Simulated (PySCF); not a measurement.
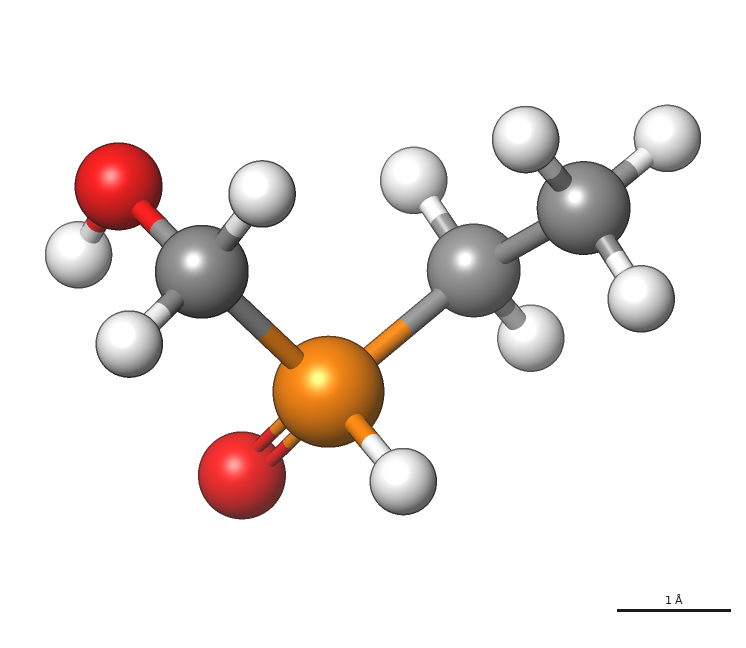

A ball-and-stick model of a molecule. Multiple sticks mark multiple bonds (one Kekulé form). Colours: carbon grey, phosphorus orange, oxygen red, hydrogen white.

Computed geometry: GFN2-xTB optimisation. No frequency run is at hand to confirm it as a minimum.

> What is the molecular formula?

C3H9O2P, 15 atoms: 3 carbon, 9 hydrogen, 2 oxygen and 1 phosphorus.

> Does it have rings?

It has no ring.

> What is the point group of this geometry?

C1.

More results for the same structure follow; atom numbers are the same in all pictures, views and colours differ.

NMR shielding

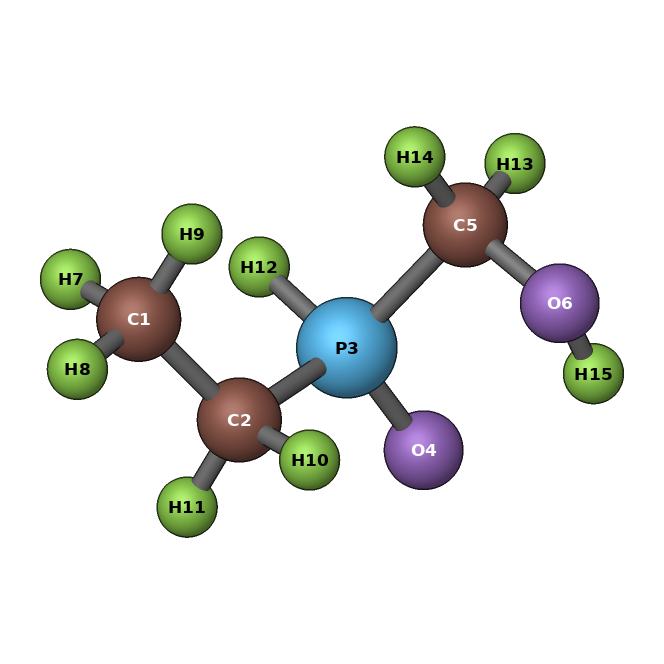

No frequency run is at hand to confirm it as a minimum. Method: GIAO PBE0/pcSseg-1 NMR shielding, non-relativistic, gas phase (PySCF 2.14.0). Principal shieldings σ11 ≤ σ22 ≤ σ33, span Ω = σ33 − σ11, skew κ = 3(σiso − σ22)/Ω.

> Which O atom has the most anisotropic shielding?

O4, with a span of 231 ppm.

Give the shielding tensors of the O atoms.

| atom | σ11 | σ22 | σ33 | σiso | Ω | κ |
| --- | --- | --- | --- | --- | --- | --- |
| O4 | 129.6 | 302.4 | 360.8 | 264.2 | 231.1 | −0.49 |
| O6 | 300.2 | 341.7 | 395.4 | 345.7 | 95.2 | 0.13 |

Shieldings and span in ppm.

Dipole moment

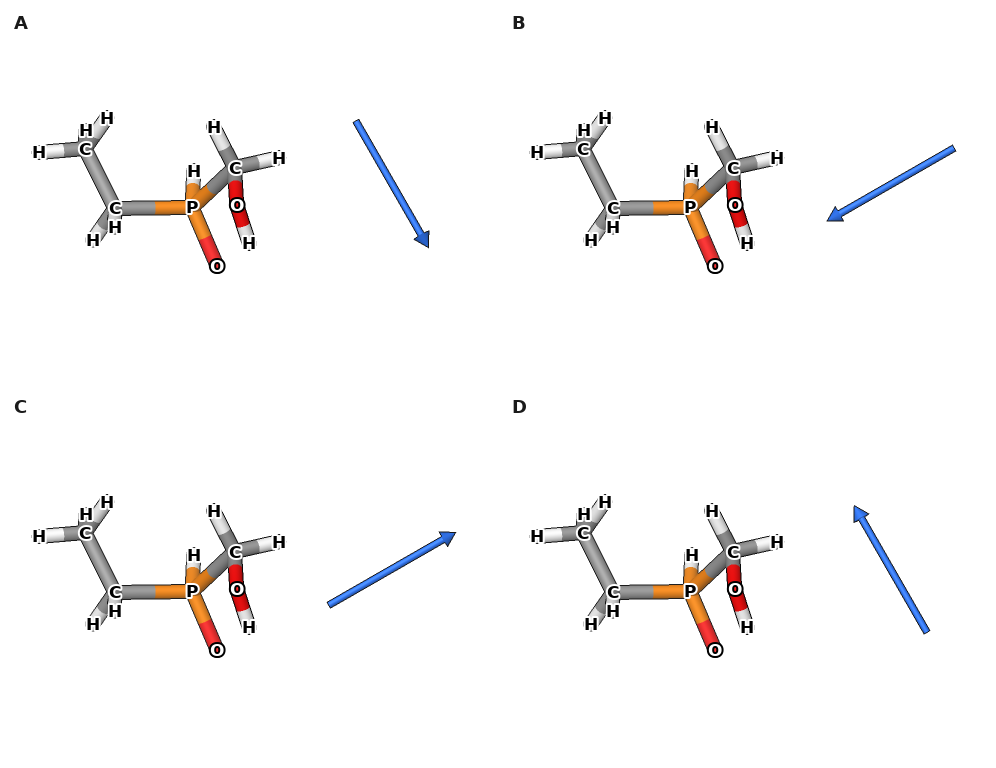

The same molecule four times, each with an arrow. No frequency run is at hand to confirm it as a minimum. Method: PBE0/pcSseg-1, gas phase (PySCF 2.14.0).

> Which arrow points along the dipole moment, from the negative to the positive end?

D. The dipole moment is 3.48 D.

Charges

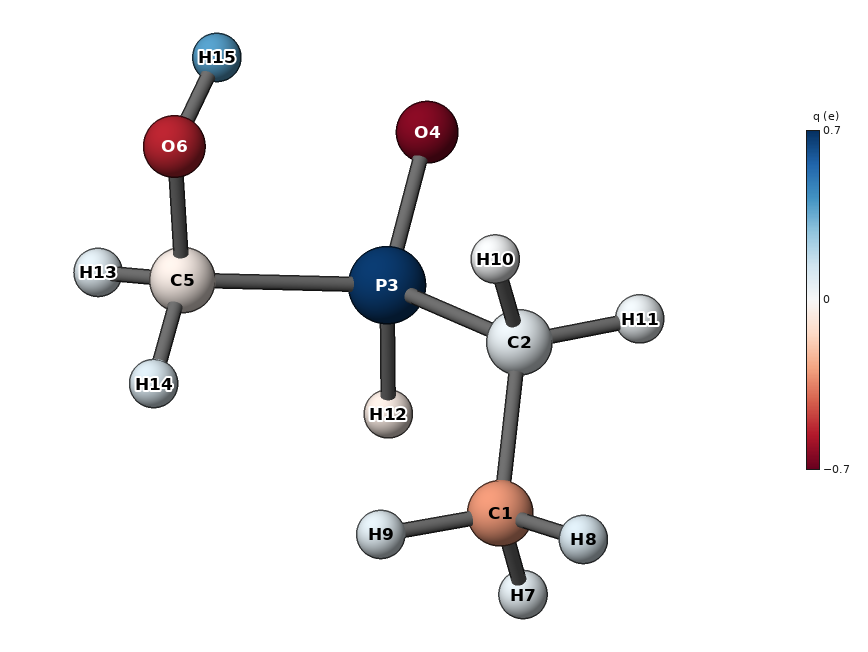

Atoms are coloured by their ESP-fitted charges. No frequency run is at hand to confirm it as a minimum. Level of theory: PBE0/pcSseg-1, gas phase (PySCF 2.14.0).

List the ESP-fitted charges.

```json
{"atom": "C1", "value (e)": "−0.30"}
{"atom": "C2", "value (e)": "0.05"}
{"atom": "P3", "value (e)": "0.67"}
{"atom": "O4", "value (e)": "−0.64"}
{"atom": "C5", "value (e)": "−0.05"}
{"atom": "O6", "value (e)": "−0.53"}
{"atom": "H7", "value (e)": "0.06"}
{"atom": "H8", "value (e)": "0.10"}
{"atom": "H9", "value (e)": "0.08"}
{"atom": "H10", "value (e)": "0.02"}
{"atom": "H11", "value (e)": "0.04"}
{"atom": "H12", "value (e)": "−0.06"}
{"atom": "H13", "value (e)": "0.08"}
{"atom": "H14", "value (e)": "0.10"}
{"atom": "H15", "value (e)": "0.39"}
```

The geometry is semi-empirical. Around P such bond lengths and angles can be off by a tenth of an ångström or more and by several degrees, and values that hang on the shape move with them.

Timing: the PBE0/pcSseg-1 NMR shielding run behind this (15 atoms in its input) took 12 s (wall time) on one thread of AMD EPYC 9R45, with a peak memory of 0.72 GiB. The host was shared with other jobs.
